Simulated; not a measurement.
## Geometry relaxation of C$_{2}$H$_{10}$F$_{2}$Si (part 3 of 3)

The same run, continued: C$_{2}$H$_{10}$F$_{2}$Si; RKS PBE0-D4/def2-TZVP. The geometry is a transition state displaced along its imaginary mode. The reaction was set up to form Si1–F7, H6–F9 and H2–H8 and to break Si1–H2, H6–F7 and H8–F9 (atoms counted from 1 in the order of the input); sticks are drawn by distance alone.

Geometry of the input (Å):
```
Si -0.2808  0.3539  -0.4588
H  -0.1121  0.4205  1.4709
C  -1.7114  -0.7564  0.2336
C  0.9582  -0.8151  -1.1226
H  -1.0970  1.2965  -1.2515
H  1.5537  1.6571  0.8941
F  0.7676  1.7089  -0.2621
H  0.3834  0.7518  1.6144
F  2.0057  1.5331  1.6803
H  -2.4905  -0.2293  0.7860
H  -2.2134  -1.1705  -0.6604
H  -1.3919  -1.6165  0.8365
H  0.4527  -1.6319  -1.6460
H  1.6185  -0.2730  -1.7965
H  1.5576  -1.2291  -0.3181
```

Trajectory as extended XYZ, continued:
```
15
Properties=species:S:1:pos:R:3:forces:R:3 step=32 energy=-15542.97214
Si   -0.4475    0.3218   -1.1373    0.0044  -0.0217  -0.0027
H     0.2416   -0.4995    3.4114    0.0527   0.0606  -0.0510
C    -1.7163   -0.3168    0.0518    0.0022   0.0193   0.0097
C     1.0368   -0.7741   -1.3071   -0.0078   0.0165   0.0129
H    -1.0481    0.6492   -2.4565    0.0085  -0.0045   0.0190
H     1.2505    1.7536    0.7146    0.0097  -0.0040   0.0099
F     0.0839    1.7530   -0.5524    0.0023  -0.0021  -0.0009
H     0.6627   -0.0144    3.0235   -0.0521  -0.0612   0.0488
F     1.8469    1.5091    1.3885   -0.0108   0.0045  -0.0111
H    -2.5430    0.3896    0.1638    0.0256  -0.0206  -0.0032
H    -2.1283   -1.2640   -0.3078    0.0000   0.0027   0.0035
H    -1.2743   -0.4906    1.0370   -0.0121   0.0047  -0.0275
H     0.7448   -1.7533   -1.6971    0.0014   0.0048   0.0049
H     1.7685   -0.3422   -1.9944   -0.0112  -0.0040   0.0132
H     1.5221   -0.9214   -0.3380   -0.0130   0.0050  -0.0256
15
Properties=species:S:1:pos:R:3:forces:R:3 step=34 energy=-15542.97262
Si   -0.4533    0.3195   -1.1263    0.0181  -0.0194   0.0006
H     0.3291   -0.5970    3.2854    0.0582   0.0763  -0.0532
C    -1.7495   -0.3011    0.0428    0.0031   0.0225   0.0132
C     1.0362   -0.7775   -1.2441   -0.0137   0.0257   0.0193
H    -1.0233    0.6261   -2.4642    0.0093  -0.0048   0.0211
H     1.2425    1.7957    0.7033    0.0211  -0.0075   0.0217
F     0.0642    1.7603   -0.5513   -0.0025  -0.0135  -0.0057
H     0.7287   -0.0690    2.9313   -0.0567  -0.0772   0.0515
F     1.8502    1.5754    1.3759   -0.0229   0.0086  -0.0230
H    -2.5762    0.4091    0.1281    0.0259  -0.0209  -0.0033
H    -2.1568   -1.2516   -0.3131    0.0009   0.0013   0.0013
H    -1.3290   -0.4633    1.0393   -0.0122   0.0045  -0.0294
H     0.7553   -1.7630   -1.6260    0.0002   0.0056   0.0051
H     1.7836   -0.3544   -1.9198   -0.0133  -0.0053   0.0142
H     1.4984   -0.9089   -0.2613   -0.0155   0.0042  -0.0335
15
Properties=species:S:1:pos:R:3:forces:R:3 step=36 energy=-15542.97329
Si   -0.4578    0.3161   -1.1145    0.0273  -0.0182   0.0036
H     0.4453   -0.7219    3.1213    0.0762   0.1183  -0.0633
C    -1.7866   -0.2774    0.0322    0.0076   0.0229   0.0116
C     1.0336   -0.7842   -1.1673   -0.0183   0.0314   0.0244
H    -0.9908    0.5934   -2.4739    0.0095  -0.0052   0.0243
H     1.2215    1.8510    0.6967    0.0343  -0.0103   0.0304
F     0.0457    1.7693   -0.5577   -0.0061  -0.0212  -0.0070
H     0.8147   -0.1408    2.8185   -0.0740  -0.1191   0.0611
F     1.8363    1.6612    1.3724   -0.0362   0.0108  -0.0329
H    -2.6127    0.4368    0.0816    0.0248  -0.0214  -0.0022
H    -2.1875   -1.2336   -0.3157   -0.0001   0.0015   0.0010
H    -1.3928   -0.4216    1.0423   -0.0124   0.0051  -0.0311
H     0.7629   -1.7777   -1.5359   -0.0015   0.0071   0.0048
H     1.8000   -0.3756   -1.8308   -0.0147  -0.0055   0.0154
H     1.4684   -0.8949   -0.1693   -0.0165   0.0038  -0.0402
15
Properties=species:S:1:pos:R:3:forces:R:3 step=37 energy=-15542.97368
Si   -0.4583    0.3151   -1.1116    0.0202  -0.0176   0.0066
H     0.4835   -0.7564    3.0733    0.0680   0.1118  -0.0531
C    -1.7963   -0.2701    0.0286    0.0082   0.0213   0.0082
C     1.0321   -0.7866   -1.1466   -0.0178   0.0296   0.0208
H    -0.9811    0.5838   -2.4766    0.0085  -0.0046   0.0210
H     1.2172    1.8651    0.6930    0.0267  -0.0094   0.0375
F     0.0417    1.7717   -0.5609   -0.0012  -0.0193  -0.0085
H     0.8412   -0.1582    2.7913   -0.0665  -0.1134   0.0511
F     1.8226    1.6842    1.3794   -0.0305   0.0108  -0.0382
H    -2.6225    0.4447    0.0667    0.0234  -0.0200  -0.0016
H    -2.1950   -1.2283   -0.3164   -0.0002   0.0018   0.0015
H    -1.4108   -0.4080    1.0426   -0.0110   0.0048  -0.0285
H     0.7628   -1.7818   -1.5116   -0.0006   0.0069   0.0046
H     1.8038   -0.3827   -1.8066   -0.0131  -0.0052   0.0135
H     1.4592   -0.8924   -0.1449   -0.0142   0.0026  -0.0347
15
Properties=species:S:1:pos:R:3:forces:R:3 step=39 energy=-15542.97468
Si   -0.4590    0.3118   -1.1032   -0.0029  -0.0054   0.0058
H     0.6104   -0.8648    2.9272    0.0373   0.0727  -0.0259
C    -1.8261   -0.2446    0.0155    0.0013   0.0071  -0.0019
C     1.0257   -0.7941   -1.0781   -0.0077   0.0074  -0.0040
H    -0.9476    0.5502   -2.4853    0.0023  -0.0017   0.0050
H     1.1863    1.9138    0.6934    0.0162  -0.0052   0.0259
F     0.0308    1.7791   -0.5745    0.0041  -0.0032  -0.0012
H     0.9308   -0.2272    2.6956   -0.0368  -0.0730   0.0265
F     1.7834    1.7599    1.3931   -0.0195   0.0053  -0.0261
H    -2.6519    0.4707    0.0145    0.0088  -0.0081   0.0000
H    -2.2163   -1.2107   -0.3170   -0.0002   0.0032   0.0028
H    -1.4681   -0.3586    1.0419   -0.0020   0.0012  -0.0093
H     0.7601   -1.7941   -1.4324    0.0011   0.0003   0.0006
H     1.8157   -0.4061   -1.7251   -0.0016  -0.0010   0.0033
H     1.4260   -0.8850   -0.0654   -0.0004   0.0005  -0.0016
15
Properties=species:S:1:pos:R:3:forces:R:3 step=40 energy=-15542.97481
Si   -0.4586    0.3113   -1.1046   -0.0019   0.0006  -0.0006
H     0.6199   -0.8693    2.9256    0.0070   0.0156  -0.0034
C    -1.8258   -0.2427    0.0145    0.0001   0.0008  -0.0016
C     1.0250   -0.7949   -1.0788   -0.0026  -0.0002  -0.0036
H    -0.9469    0.5484   -2.4869   -0.0002  -0.0002   0.0014
H     1.1802    1.9143    0.6964    0.0083  -0.0026   0.0085
F     0.0323    1.7788   -0.5776    0.0009  -0.0005   0.0006
H     0.9317   -0.2263    2.7034   -0.0069  -0.0167   0.0033
F     1.7783    1.7602    1.3948   -0.0093   0.0032  -0.0089
H    -2.6511    0.4727    0.0124    0.0013  -0.0014   0.0000
H    -2.2165   -1.2092   -0.3161   -0.0001   0.0016   0.0013
H    -1.4679   -0.3550    1.0408    0.0003   0.0001  -0.0011
H     0.7593   -1.7949   -1.4328    0.0006  -0.0009  -0.0003
H     1.8156   -0.4074   -1.7252    0.0004   0.0005   0.0006
H     1.4247   -0.8858   -0.0659    0.0021   0.0001   0.0039
15
Properties=species:S:1:pos:R:3:forces:R:3 step=42 energy=-15542.97485
Si   -0.4580    0.3106   -1.1068   -0.0001   0.0011  -0.0003
H     0.6319   -0.8805    2.9238   -0.0029  -0.0066   0.0024
C    -1.8257   -0.2377    0.0141   -0.0005  -0.0010   0.0004
C     1.0246   -0.7968   -1.0761    0.0017  -0.0017   0.0002
H    -0.9456    0.5432   -2.4900   -0.0002  -0.0001  -0.0004
H     1.1719    1.9195    0.6974   -0.0030   0.0010  -0.0029
F     0.0344    1.7793   -0.5850    0.0003   0.0005  -0.0005
H     0.9410   -0.2393    2.6948    0.0029   0.0064  -0.0021
F     1.7626    1.7691    1.4024    0.0023  -0.0011   0.0031
H    -2.6503    0.4784    0.0092   -0.0008   0.0011   0.0001
H    -2.2176   -1.2051   -0.3124    0.0000  -0.0001  -0.0001
H    -1.4678   -0.3463    1.0408    0.0006   0.0002   0.0008
H     0.7593   -1.7976   -1.4279    0.0002   0.0002   0.0001
H     1.8165   -0.4113   -1.7222    0.0001   0.0003  -0.0005
H     1.4229   -0.8852   -0.0623   -0.0006   0.0000  -0.0003
15
Properties=species:S:1:pos:R:3:forces:R:3 step=44 energy=-15542.97488
Si   -0.4559    0.3096   -1.1130    0.0025  -0.0023   0.0012
H     0.6437   -0.8965    2.9306   -0.0026  -0.0073   0.0012
C    -1.8207   -0.2290    0.0162    0.0007  -0.0002   0.0011
C     1.0257   -0.7994   -1.0791    0.0012   0.0011   0.0027
H    -0.9472    0.5339   -2.4962   -0.0004   0.0000  -0.0006
H     1.1545    1.9240    0.6999    0.0020  -0.0003   0.0026
F     0.0405    1.7810   -0.6023   -0.0007   0.0006  -0.0005
H     0.9457   -0.2542    2.6958    0.0021   0.0072  -0.0011
F     1.7311    1.7735    1.4167   -0.0022   0.0001  -0.0028
H    -2.6441    0.4885    0.0097   -0.0003   0.0007  -0.0001
H    -2.2155   -1.1979   -0.3020    0.0007   0.0001  -0.0004
H    -1.4590   -0.3312    1.0423   -0.0002   0.0001  -0.0003
H     0.7595   -1.8018   -1.4259   -0.0007   0.0008   0.0000
H     1.8171   -0.4173   -1.7277   -0.0008  -0.0006  -0.0004
H     1.4248   -0.8833   -0.0652   -0.0014   0.0001  -0.0026
15
Properties=species:S:1:pos:R:3:forces:R:3 step=45 energy=-15542.97490
Si   -0.4537    0.3088   -1.1182    0.0017  -0.0011   0.0021
H     0.6545   -0.9139    2.9321    0.0001  -0.0014  -0.0013
C    -1.8155   -0.2208    0.0189    0.0018  -0.0011   0.0015
C     1.0268   -0.8016   -1.0815    0.0015   0.0018   0.0029
H    -0.9488    0.5249   -2.5014    0.0000   0.0000   0.0003
H     1.1390    1.9284    0.7015    0.0111  -0.0028   0.0152
F     0.0460    1.7830   -0.6185   -0.0007  -0.0018  -0.0004
H     0.9466   -0.2663    2.6982   -0.0006   0.0013   0.0009
F     1.7019    1.7774    1.4294   -0.0119   0.0028  -0.0161
H    -2.6380    0.4978    0.0104   -0.0001   0.0002  -0.0003
H    -2.2126   -1.1914   -0.2915    0.0016   0.0020   0.0001
H    -1.4504   -0.3166    1.0445   -0.0010   0.0001  -0.0021
H     0.7595   -1.8055   -1.4230   -0.0010   0.0014   0.0001
H     1.8176   -0.4231   -1.7332   -0.0012  -0.0013  -0.0001
H     1.4273   -0.8809   -0.0677   -0.0012   0.0000  -0.0030
15
Properties=species:S:1:pos:R:3:forces:R:3 step=47 energy=-15542.97493
Si   -0.4498    0.3076   -1.1221   -0.0014   0.0093   0.0027
H     0.6645   -0.9421    2.9117    0.0051   0.0124  -0.0038
C    -1.8080   -0.2101    0.0248    0.0015  -0.0028   0.0004
C     1.0293   -0.8042   -1.0808    0.0028  -0.0017  -0.0002
H    -0.9499    0.5116   -2.5055    0.0008  -0.0004   0.0020
H     1.1206    1.9367    0.7029    0.0114  -0.0034   0.0183
F     0.0528    1.7863   -0.6378   -0.0007  -0.0092  -0.0013
H     0.9415   -0.2816    2.6952   -0.0052  -0.0126   0.0035
F     1.6660    1.7859    1.4443   -0.0133   0.0038  -0.0194
H    -2.6303    0.5088    0.0119    0.0000  -0.0004  -0.0002
H    -2.2064   -1.1835   -0.2751    0.0012   0.0035   0.0011
H    -1.4398   -0.2962    1.0501   -0.0006   0.0005  -0.0032
H     0.7585   -1.8105   -1.4124    0.0004   0.0020   0.0012
H     1.8179   -0.4332   -1.7393   -0.0013  -0.0010   0.0010
H     1.4333   -0.8753   -0.0679   -0.0006   0.0001  -0.0021
15
Properties=species:S:1:pos:R:3:forces:R:3 step=49 energy=-15542.97495
Si   -0.4483    0.3072   -1.1232    0.0010   0.0042   0.0018
H     0.6657   -0.9496    2.9066   -0.0002  -0.0007   0.0000
C    -1.8051   -0.2066    0.0270    0.0007   0.0001  -0.0007
C     1.0302   -0.8055   -1.0811   -0.0001  -0.0005  -0.0010
H    -0.9501    0.5078   -2.5063    0.0001   0.0000   0.0002
H     1.1126    1.9403    0.7054    0.0057  -0.0018   0.0065
F     0.0560    1.7867   -0.6435   -0.0013  -0.0046  -0.0003
H     0.9401   -0.2885    2.6902    0.0003   0.0008   0.0000
F     1.6538    1.7900    1.4495   -0.0062   0.0016  -0.0073
H    -2.6272    0.5124    0.0129    0.0002  -0.0002   0.0001
H    -2.2041   -1.1807   -0.2695    0.0002   0.0005   0.0003
H    -1.4355   -0.2897    1.0519   -0.0002   0.0001  -0.0004
H     0.7577   -1.8129   -1.4079    0.0003   0.0006   0.0005
H     1.8176   -0.4379   -1.7430   -0.0006  -0.0003   0.0005
H     1.4365   -0.8730   -0.0690    0.0000   0.0002  -0.0002
15
Properties=species:S:1:pos:R:3:forces:R:3 step=50 energy=-15542.97495
Si   -0.4469    0.3069   -1.1245    0.0010   0.0009   0.0007
H     0.6686   -0.9572    2.9018   -0.0005  -0.0016   0.0005
C    -1.8026   -0.2032    0.0286    0.0001   0.0006  -0.0010
C     1.0308   -0.8068   -1.0815   -0.0008  -0.0002  -0.0009
H    -0.9502    0.5044   -2.5075   -0.0002   0.0001  -0.0002
H     1.1062    1.9430    0.7066    0.0011  -0.0004   0.0009
F     0.0588    1.7871   -0.6491   -0.0004  -0.0013   0.0000
H     0.9396   -0.2937    2.6885    0.0006   0.0016  -0.0004
F     1.6411    1.7934    1.4553   -0.0013   0.0003  -0.0011
H    -2.6244    0.5160    0.0134    0.0001   0.0000   0.0001
H    -2.2023   -1.1780   -0.2647   -0.0001  -0.0003   0.0001
H    -1.4318   -0.2836    1.0533    0.0001   0.0000   0.0005
H     0.7570   -1.8151   -1.4042    0.0003   0.0003   0.0002
H     1.8172   -0.4421   -1.7462   -0.0002  -0.0001   0.0002
H     1.4390   -0.8711   -0.0699    0.0002   0.0001   0.0004
15
Properties=species:S:1:pos:R:3:forces:R:3 step=52 energy=-15542.97496
Si   -0.4450    0.3064   -1.1271   -0.0002  -0.0014  -0.0005
H     0.6764   -0.9691    2.8967    0.0005   0.0009  -0.0002
C    -1.7992   -0.1977    0.0303   -0.0002  -0.0001  -0.0001
C     1.0315   -0.8089   -1.0823   -0.0002  -0.0002  -0.0001
H    -0.9503    0.4993   -2.5100   -0.0001   0.0001   0.0001
H     1.0954    1.9468    0.7089    0.0001  -0.0001   0.0004
F     0.0633    1.7877   -0.6580    0.0005   0.0012   0.0004
H     0.9407   -0.3015    2.6874   -0.0004  -0.0010   0.0002
F     1.6204    1.7983    1.4647   -0.0003   0.0001  -0.0005
H    -2.6205    0.5221    0.0135    0.0000   0.0000   0.0000
H    -2.2001   -1.1735   -0.2580    0.0000   0.0001   0.0000
H    -1.4268   -0.2740    1.0548    0.0001   0.0000   0.0000
H     0.7557   -1.8185   -1.3991    0.0002   0.0003   0.0000
H     1.8167   -0.4486   -1.7507   -0.0001   0.0000   0.0002
H     1.4419   -0.8685   -0.0712    0.0000  -0.0001  -0.0001
```

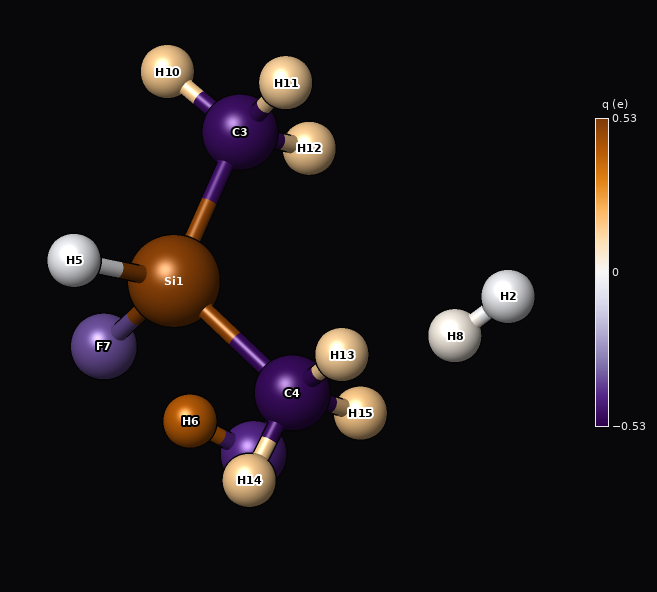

*Mulliken charges, as the colour of each atom (ball-and-stick view, seen at a tilt; atoms are numbered from 1 in the order of the input).*

By element: Si +0.51, H −0.03 to +0.42, C −0.49 and F −0.43 to −0.37 e.

Key numbers:

| quantity | value |
| --- | --- |
| outcome | converged |
| total energy | −15542.9750 eV |
| mean-field energy | −15542.7675 eV |
| dispersion energy | −0.2075 eV |
| SCF solution under orbital rotations | stable |
| largest force (length of the vector) at the end | 0.001 eV/Å |
| dipole moment | 3.25 D |
| hardware | 8 threads of Arm Neoverse N1, 23 GiB of memory available, shared host |
| wall time | 2.7 min (CPU time 19 min) |
| peak memory | 0.65 GiB |
